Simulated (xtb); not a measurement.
**Run report: CH5BFS (charge −1), frequency calculation**

CH5BFS, charge −1, computed with GFN1-xTB (xtb 6.7.1).

The geometry was optimised with GFN1-xTB.

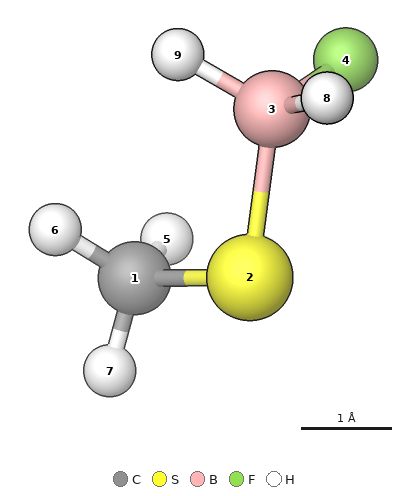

*The input geometry (ball-and-stick view, seen at a tilt; atoms are numbered from 1 in the order of the input).*

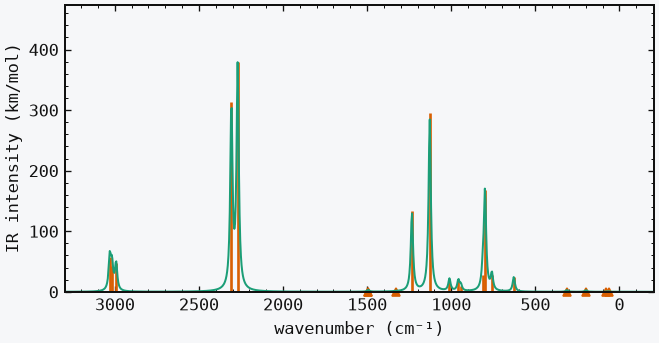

*Harmonic infrared spectrum, unscaled: sticks (degenerate modes added up, dark ones marked on the axis) with a Lorentzian envelope of 16 cm⁻¹ full width, scaled to the tallest stick.*

21 modes from 64 to 3030 cm⁻¹, none imaginary. The strongest line is at 2270 cm⁻¹ (379 km/mol).

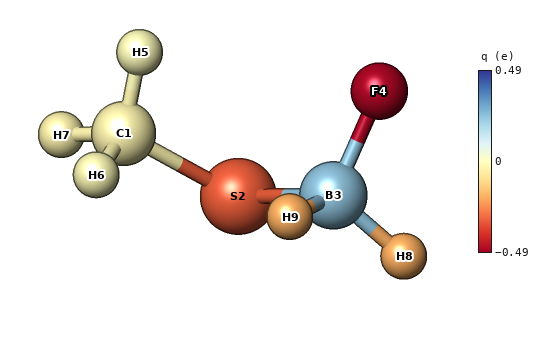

*Mulliken charges, as the colour of each atom (ball-and-stick view, seen at a tilt; atoms are numbered from 1 in the order of the input).*

By element: C −0.03, S −0.31, B +0.24, F −0.47 and H −0.19 to −0.01 e.

These pictures come from the run below.

**The input (coord)**
```
$coord
     -1.266022017193      2.185052523382     -1.154452586795  c
     -2.090339450016     -0.675671575860      0.582281310781  s
      1.197746212310     -2.101734498548      1.222917364290  b
      2.130193773984     -3.362030645583     -1.058095451700  f
     -0.382102622399      1.742025130725     -2.967418036239  h
      0.018273651625      3.388467914066     -0.070505681710  h
     -3.005136969686      3.240181105067     -1.514180851879  h
      0.918860430838     -3.709267820983      2.856661188074  h
      2.749230257889     -0.491801223934      1.809526147897  h
$end
```

**File input.inp**
```
$chrg -1
$spin 0
$end
```

Run as:
```bash
xtb coord --gfn 1 --hess -I input.inp -P 1 | tee xtb.out
```

**The program's output**
```
* xtb version 6.7.1
   ID    Z sym.   atoms
    1    6 c      1
    2   16 s      2
    3    5 b      3
    4    9 f      4
    5    1 h      5-9

           -------------------------------------------------
          |                Calculation Setup                |
           -------------------------------------------------

          program call               : xtb coord --gfn 1 --hess -I input.inp -P 1
          coordinate file            : coord
          omp threads                :                     1

           -------------------------------------------------
          |                 G F N 1 - x T B                 |
           -------------------------------------------------

      * Hamiltonian:
        H0-scaling (s, p, d)           1.850000    2.250000    2.000000
        zeta-weighting                 0.000000
      * Dispersion:
        s8                             2.400000
        a1                             0.630000
        a2                             5.000000
        s9                             0.000000
      * Repulsion:
        kExp                           1.500000
        rExp                           1.000000
      * Coulomb:
        alpha                          2.000000
        third order                    atomic
        anisotropic                    false
      * Halogen bond correction:
        rad-scale                      1.300000
        damping                        0.440000

          ...................................................
          :                      SETUP                      :
          :.................................................:
          :  # basis functions                  32          :
          :  # atomic orbitals                  31          :
          :  # shells                           19          :
          :  # electrons                        26          :
          :  # halogen bonds                     0          :
          :  max. iterations                   250          :
          :  Hamiltonian                  GFN1-xTB          :
          :  restarted?                      false          :
          :  GBSA solvation                  false          :
          :  PC potential                    false          :
          :  electronic temp.          300.0000000     K    :
          :  accuracy                    1.0000000          :
          :  -> integral cutoff          0.2500000E+02      :
          :  -> integral neglect         0.1000000E-07      :
          :  -> SCF convergence          0.1000000E-05 Eh   :
          :  -> wf. convergence          0.2000000E-04 e    :
          :  Broyden damping             0.4000000          :
          :  net charge                         -1          :
          :  unpaired electrons                  0          :
          ...................................................

 iter      E             dE          RMSdq      gap      omega  full diag
   1    -15.3752599 -0.153753E+02  0.738E+00    5.08       0.0  T
   2    -15.3888998 -0.136399E-01  0.441E+00    5.14       1.0  T
   3    -15.3891317 -0.231907E-03  0.122E+00    5.12       1.0  T
   4    -15.3931317 -0.400002E-02  0.594E-01    5.16       1.0  T
   5    -15.3940975 -0.965737E-03  0.275E-02    5.16       1.2  T
   6    -15.3941012 -0.367836E-05  0.282E-03    5.16      11.8  T
   7    -15.3941012 -0.477420E-07  0.113E-03    5.16      29.6  T
   8    -15.3941012 -0.255382E-08  0.760E-04    5.16      43.9  T
   9    -15.3941012 -0.227683E-08  0.107E-04    5.16     311.5  T
  10    -15.3941012 -0.357527E-10  0.397E-05    5.16     839.5  T

   *** convergence criteria satisfied after 10 iterations ***

         #    Occupation            Energy/Eh            Energy/eV
      -------------------------------------------------------------
         1        2.0000           -0.6138140             -16.7027
       ...           ...                  ...                  ...
         7        2.0000           -0.2887480              -7.8572
         8        2.0000           -0.2665406              -7.2529
         9        2.0000           -0.2654090              -7.2221
        10        2.0000           -0.2532824              -6.8922
        11        2.0000           -0.1957148              -5.3257
        12        2.0000           -0.1934294              -5.2635
        13        2.0000           -0.1662129              -4.5229 (HOMO)
        14                          0.0233543               0.6355 (LUMO)
        15                          0.0843879               2.2963
        16                          0.0992441               2.7006
        17                          0.1124112               3.0589
        18                          0.1328921               3.6162
       ...                                ...                  ...
        31                          0.6251489              17.0112
      -------------------------------------------------------------
                  HL-Gap            0.1895672 Eh            5.1584 eV
             Fermi-level           -0.0714293 Eh           -1.9437 eV

 SCC (total)                   0 d,  0 h,  0 min,  0.005 sec
 SCC setup                      ...        0 min,  0.000 sec (  1.513%)
 Dispersion                     ...        0 min,  0.000 sec (  0.856%)
 classical contributions        ...        0 min,  0.000 sec (  0.359%)
 integral evaluation            ...        0 min,  0.001 sec ( 23.011%)
 iterations                     ...        0 min,  0.002 sec ( 31.814%)
 molecular gradient             ...        0 min,  0.002 sec ( 39.744%)
 printout                       ...        0 min,  0.000 sec (  2.448%)

         :::::::::::::::::::::::::::::::::::::::::::::::::::::
         ::                     SUMMARY                     ::
         :::::::::::::::::::::::::::::::::::::::::::::::::::::
         :: total energy             -15.310883692498 Eh    ::
         :: gradient norm              0.000267355487 Eh/a0 ::
         :: HOMO-LUMO gap              5.158385505735 eV    ::
         ::.................................................::
         :: SCC energy               -15.394101213082 Eh    ::
         :: -> electrostatic           0.156161340101 Eh    ::
         :: repulsion energy           0.085659984923 Eh    ::
         :: dispersion energy         -0.002442464339 Eh    ::
         :: halogen bond corr.         0.000000000000 Eh    ::
         :: add. restraining           0.000000000000 Eh    ::
         :: total charge              -1.000000000000 e     ::
         :::::::::::::::::::::::::::::::::::::::::::::::::::::

           -------------------------------------------------
          |                Numerical Hessian                |
           -------------------------------------------------
step length          :   0.00500
SCC accuracy         :   0.30000
Hessian scale factor :   1.00000
frozen atoms in %    :   0.00000    0
RMS gradient         :   0.00027
estimated CPU  time      0.00 min

writing file <hessian>.

 projected vibrational frequencies (cm⁻¹)
eigval :       -0.00    -0.00    -0.00    -0.00     0.00     0.00
eigval :       63.58    79.17   198.43   312.28   628.03   758.37
eigval :      799.23   811.84   942.70   957.65  1010.56  1128.01
eigval :     1233.78  1328.98  1492.93  1494.06  2269.75  2306.97
eigval :     2992.38  3016.78  3029.89
           -------------------------------------------------
          |                Property Printout                |
           -------------------------------------------------

    * Orbital Energies and Occupations

         #    Occupation            Energy/Eh            Energy/eV
      -------------------------------------------------------------
         1        2.0000           -0.6138141             -16.7027
         2        2.0000           -0.5412541             -14.7283
         3        2.0000           -0.4441227             -12.0852
         4        2.0000           -0.3492904              -9.5047
         5        2.0000           -0.3416142              -9.2958
         6        2.0000           -0.3247241              -8.8362
         7        2.0000           -0.2887478              -7.8572
         8        2.0000           -0.2665404              -7.2529
         9        2.0000           -0.2654089              -7.2221
        10        2.0000           -0.2532823              -6.8922
        11        2.0000           -0.1957146              -5.3257
        12        2.0000           -0.1934292              -5.2635
        13        2.0000           -0.1662130              -4.5229 (HOMO)
        14                          0.0233543               0.6355 (LUMO)
        15                          0.0843879               2.2963
        16                          0.0992441               2.7006
        17                          0.1124112               3.0589
        18                          0.1328923               3.6162
        19                          0.1749015               4.7593
        20                          0.1810657               4.9270
        21                          0.2005121               5.4562
        22                          0.2163738               5.8878
        23                          0.2210443               6.0149
        24                          0.3286848               8.9440
       ...                                ...                  ...
        31                          0.6251490              17.0112
      -------------------------------------------------------------
                  HL-Gap            0.1895673 Eh            5.1584 eV
             Fermi-level           -0.0714293 Eh           -1.9437 eV

  Mulliken/CM5 charges         n(s)   n(p)   n(d)
     1c    -0.02713 -0.15647   1.002  3.026  0.000
     2s    -0.31114 -0.29923   1.929  4.393 -0.010
     3b     0.24413 -0.02537   0.878  1.878  0.000
     4f    -0.47079 -0.44003   1.845  5.625  0.000
     5h    -0.00518  0.04760   1.005  0.000  0.000
     6h    -0.01411  0.03850   1.014  0.000  0.000
     7h    -0.03331  0.01898   1.033  0.000  0.000
     8h    -0.19134 -0.09186   1.191  0.000  0.000
     9h    -0.19112 -0.09212   1.191  0.000  0.000

Wiberg/Mayer (AO) data.
largest (>0.10) Wiberg bond orders for each atom

 ---------------------------------------------------------------------------
     #   Z sym  total        # sym  WBO       # sym  WBO       # sym  WBO
 ---------------------------------------------------------------------------
     1   6 c    3.995 --     7 h    0.996     5 h    0.994     6 h    0.993
                             2 s    0.989
     2  16 s    1.925 --     1 c    0.989     3 b    0.845
     3   5 b    3.493 --     8 h    0.931     9 h    0.929     2 s    0.845
                             4 f    0.766
     4   9 f    0.844 --     3 b    0.766
     5   1 h    1.023 --     1 c    0.994
     6   1 h    1.024 --     1 c    0.993
     7   1 h    1.026 --     1 c    0.996
     8   1 h    0.986 --     3 b    0.931
     9   1 h    0.983 --     3 b    0.929
 ---------------------------------------------------------------------------

Topologies differ in total number of bonds
Writing topology from bond orders to xtbtopo.mol

 dipole moment from electron density (au)
     X       Y       Z
  -0.5561   2.0919  -0.3613  total (Debye):    5.578

           -------------------------------------------------
          |               Frequency Printout                |
           -------------------------------------------------
 projected vibrational frequencies (cm⁻¹)
eigval :       -0.00    -0.00    -0.00    -0.00     0.00     0.00
eigval :       63.58    79.17   198.43   312.28   628.03   758.37
eigval :      799.23   811.84   942.70   957.65  1010.56  1128.01
eigval :     1233.78  1328.98  1492.93  1494.06  2269.75  2306.97
eigval :     2992.38  3016.78  3029.89
 reduced masses (amu)
   1: 13.23   2: 18.45   3: 15.29   4: 23.55   5: 24.59   6: 15.98   7: 10.07   8:  4.89
   9: 11.04  10: 21.52  11: 13.76  12: 16.60  13: 13.56  14:  5.17  15:  3.05  16:  4.52
Refinement of some symmetry elements was terminated before convergence was reached.
Some symmetry elements may remain unidentified.
Molecule has no symmetry elements
It seems to be the C1 point group
  17:  2.22  18:  2.71  19:  1.90  20:  2.78  21:  1.65  22:  1.65  23:  1.94  24:  1.40
  25:  1.30  26:  1.94  27:  2.00
 IR intensities (km·mol⁻¹)
   1:  6.10   2:  7.53   3:  2.93   4:  5.58   5:  9.44   6: 13.82   7:  0.74   8:  0.25
   9:  2.69  10:  2.90  11: 24.72  12: 28.43  13:168.66  14: 27.35  15: 10.03  16: 18.19
  17: 20.79  18:294.45  19:133.78  20:  0.46  21:  2.49  22:  0.61  23:379.06  24:313.31
  25: 46.99  26: 42.40  27: 56.70
 Raman intensities (Ä⁴*amu⁻¹)
   1:  0.00   2:  0.00   3:  0.00   4:  0.00   5:  0.00   6:  0.00   7:  0.00   8:  0.00
   9:  0.00  10:  0.00  11:  0.00  12:  0.00  13:  0.00  14:  0.00  15:  0.00  16:  0.00
  17:  0.00  18:  0.00  19:  0.00  20:  0.00  21:  0.00  22:  0.00  23:  0.00  24:  0.00
  25:  0.00  26:  0.00  27:  0.00
 output can be read by thermo (or use thermo option).
 writing <g98.out> molden fake output.
 recommended (thermochemical) frequency scaling factor: 1.0
           -------------------------------------------------
          |             Thermodynamic Functions             |
           -------------------------------------------------

c1  symmetry found (for desy threshold:  0.10E+00) used in thermo

          ...................................................
          :                      SETUP                      :
          :.................................................:
          :  # frequencies                          21      :
          :  # imaginary freq.                       0      :
          :  linear?                             false      :
          :  only rotor calc.                    false      :
          :  symmetry                               c1      :
          :  rotational number                       1      :
          :  scaling factor                  1.0000000      :
          :  rotor cutoff                   50.0000000 cm⁻¹ :
          :  imag. cutoff                  -20.0000000 cm⁻¹ :
          :.................................................:

    mode    ω/cm⁻¹     T·S(HO)/kcal·mol⁻¹    T·S(FR)/kcal·mol⁻¹   T·S(vib)
   ------------------------------------------------------------------------
       1     63.58    -1.29484 ( 72.33%)    -0.98473 ( 27.67%)    -1.20904
       2     79.17    -1.16614 ( 86.28%)    -0.91987 ( 13.72%)    -1.13234
       3    198.43    -0.64030 ( 99.60%)    -0.64799 (  0.40%)    -0.64033
   ------------------------------------------------------------------------

   temp. (K)  partition function   enthalpy   heat capacity  entropy
                                   cal/mol     cal/K/mol   cal/K/mol   J/K/mol
 298.15  VIB   29.0                 1959.365     11.971     12.864
         ROT  0.843E+05              888.752      2.981     25.521
         INT  0.245E+07             2848.117     14.952     38.385
         TR   0.678E+27             1481.254      4.968     38.995
         TOT                        4329.3713    19.9201    77.3798   323.7570

       T/K    H(0)-H(T)+PV         H(T)/Eh          T*S/Eh         G(T)/Eh
   ------------------------------------------------------------------------
    298.15    0.689929E-02    0.680804E-01    0.367656E-01    0.313147E-01
   ------------------------------------------------------------------------

         :::::::::::::::::::::::::::::::::::::::::::::::::::::
         ::                  THERMODYNAMIC                  ::
         :::::::::::::::::::::::::::::::::::::::::::::::::::::
         :: total free energy         -15.279568956339 Eh   ::
         ::.................................................::
         :: total energy              -15.310883692505 Eh   ::
         :: zero point energy           0.061181070841 Eh   ::
         :: G(RRHO) w/o ZPVE           -0.029866334676 Eh   ::
         :: G(RRHO) contrib.            0.031314736166 Eh   ::
         :::::::::::::::::::::::::::::::::::::::::::::::::::::

           -------------------------------------------------
          | TOTAL ENERGY              -15.310883692505 Eh   |
          | TOTAL ENTHALPY            -15.242803329300 Eh   |
          | TOTAL FREE ENERGY         -15.279568956339 Eh   |
          | GRADIENT NORM               0.000267307963 Eh/α |
          | HOMO-LUMO GAP               5.158387549195 eV   |
           -------------------------------------------------

------------------------------------------------------------------------
------------------------------------------------------------------------
 total:
 *  cpu-time:     0 d,  0 h,  0 min,  0.221 sec
 * ratio c/w:     0.999 speedup
 SCF:
 *  cpu-time:     0 d,  0 h,  0 min,  0.005 sec
 * ratio c/w:     0.999 speedup
 analytical hessian:
 *  cpu-time:     0 d,  0 h,  0 min,  0.211 sec
 * ratio c/w:     0.999 speedup
```

**File vibspectrum**
```
$vibrational spectrum
#  mode     symmetry     wave number   IR intensity    selection rules
#                         cm**(-1)      (km*mol⁻¹)        IR
     1                      -0.00         0.00000          -
     2                      -0.00         0.00000          -
     3                      -0.00         0.00000          -
     4                      -0.00         0.00000          -
     5                       0.00         0.00000          -
     6                       0.00         0.00000          -
     7        a             63.58         0.74282         YES
     8        a             79.17         0.25323         YES
     9        a            198.43         2.69142         YES
    10        a            312.28         2.89595         YES
    11        a            628.03        24.72075         YES
    12        a            758.37        28.43110         YES
    13        a            799.23       168.66192         YES
    14        a            811.84        27.34687         YES
    15        a            942.70        10.02566         YES
    16        a            957.65        18.19346         YES
    17        a           1010.56        20.78862         YES
    18        a           1128.01       294.44700         YES
    19        a           1233.78       133.78078         YES
    20        a           1328.98         0.46454         YES
    21        a           1492.93         2.49323         YES
    22        a           1494.06         0.60558         YES
    23        a           2269.75       379.06034         YES
    24        a           2306.97       313.31417         YES
    25        a           2992.38        46.98957         YES
    26        a           3016.78        42.40368         YES
    27        a           3029.89        56.69592         YES
$end
```

**Standard error**
```
normal termination of xtb
```

**Summary**

```json
{"quantity": "outcome", "value": "converged"}
{"quantity": "electrons treated", "value": "26"}
{"quantity": "total energy", "value": "−15.310884 hartree"}
{"quantity": "dispersion energy", "value": "−0.002442 hartree"}
{"quantity": "basis functions", "value": "32"}
{"quantity": "HOMO", "value": "−4.52 eV"}
{"quantity": "LUMO", "value": "0.64 eV"}
{"quantity": "zero-point energy", "value": "0.061181 hartree"}
{"quantity": "wavenumbers, lowest and highest", "value": "64 and 3030 cm⁻¹"}
{"quantity": "hardware", "value": "1 thread of AMD EPYC (Zen 5), 16 GiB of memory available, shared host"}
{"quantity": "peak memory", "value": "0.071 GiB"}
```
